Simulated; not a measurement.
# Phonon sideband, S = 4.5

A model of a colour centre with displaced harmonic modes; the modes are chosen for illustration and stand for no material. The left panel shows three vibrations and how strongly an electronic transition excites each, the right one the spectrum that follows at 4 K. The transition without any vibration lies at 4.163 eV (dashed).

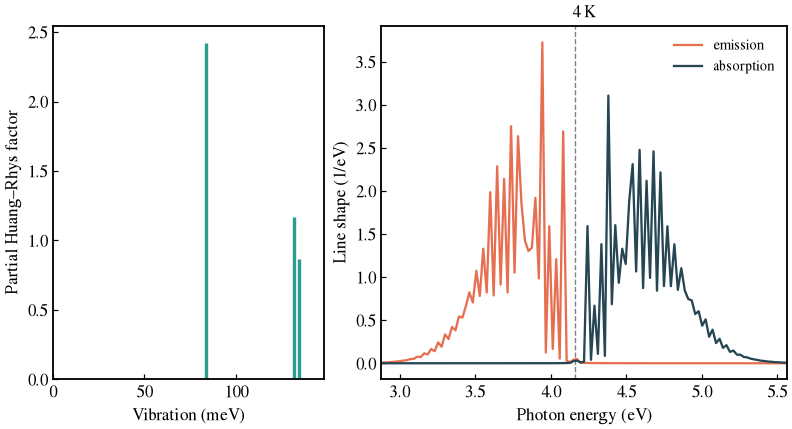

The Huang–Rhys factors add up to 4.46, the mean number of quanta that the transition leaves behind at low temperature. The mode at 83.4 meV carries the largest part of the relaxation energy, which is 0.47 eV in all. At absolute zero the zero-phonon line has a share exp(−4.46) = 0.012 of the line shape, before the factor of the photon energy that emission and absorption add, so the spectrum is all sideband. Emission peaks at 3.944 eV and absorption at 4.381 eV, on either side of the zero-phonon line.

Values given without a source come from calculations.

Measured cost: 0.39 s on 1 thread of Arm Neoverse N1, shared host (sum-sidebands (post-processing)).
